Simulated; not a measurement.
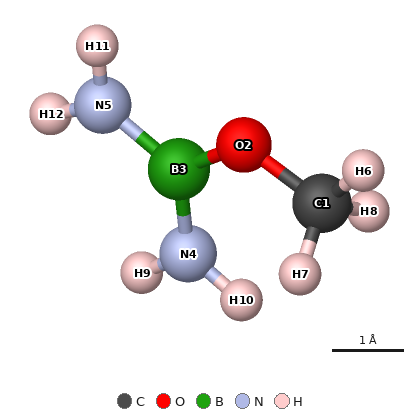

Figure 1. The structure as given in the input (ball-and-stick view, seen at a tilt; atoms are numbered from 1 in the order of the input).

Run report: CH7BN2O, single-point calculation

System: CH7BN2O.
Method: RKS B2PLYP-d4/def2-mTZVP.

The geometry comes from this level: PBE0-D4/def2-TZVP.

Input
```yaml
crystal:
  periodic: [false, false, false]
  atoms:
    - {symbol: C, position_ang: [0.739183, 1.554728, -0.573808]}
    - {symbol: O, position_ang: [-0.437633, 0.933650, -0.140657]}
    - {symbol: B, position_ang: [-0.445525, -0.401872, 0.210297]}
    - {symbol: N, position_ang: [0.728313, -1.198512, 0.146694]}
    - {symbol: N, position_ang: [-1.690498, -0.926911, 0.635548]}
    - {symbol: H, position_ang: [0.512579, 2.599664, -0.791812]}
    - {symbol: H, position_ang: [1.521967, 1.529792, 0.194967]}
    - {symbol: H, position_ang: [1.132313, 1.093889, -1.488941]}
    - {symbol: H, position_ang: [0.744048, -2.169018, 0.397840]}
    - {symbol: H, position_ang: [1.618754, -0.846356, -0.149123]}
    - {symbol: H, position_ang: [-2.508220, -0.347695, 0.675239]}
    - {symbol: H, position_ang: [-1.838282, -1.876559, 0.917557]}
basis:
  gaussian: {orbitals: def2-mTZVP}
hamiltonian: {xc: {name: B2PLYP}, dispersion: d4}
```

Run on 4 threads of Arm Neoverse V2, 23 GiB of memory available, shared host.

Run as:
```bash
dft run in.yaml --threads 4 --pin off --events-out ev --progress --plain --max-ram 10444MiB
```

Output
```
Error: invalid value for `hamiltonian.dispersion`: no damping is tabulated for this functional; type it, or the functional that lends it
```

Outcome

```json
{"quantity": "outcome", "value": "refused by the program"}
```

A setting was made wrong on purpose: damping. The program refused the input: “invalid value for `hamiltonian.dispersion`: no damping is tabulated for this functional; type it, or the functional that lends it”

Time and hardware: the run behind this (12 atoms in its input) lasted 0.05 s of wall time on 4 threads of Arm Neoverse V2. The machine was shared, and the program was a development build.
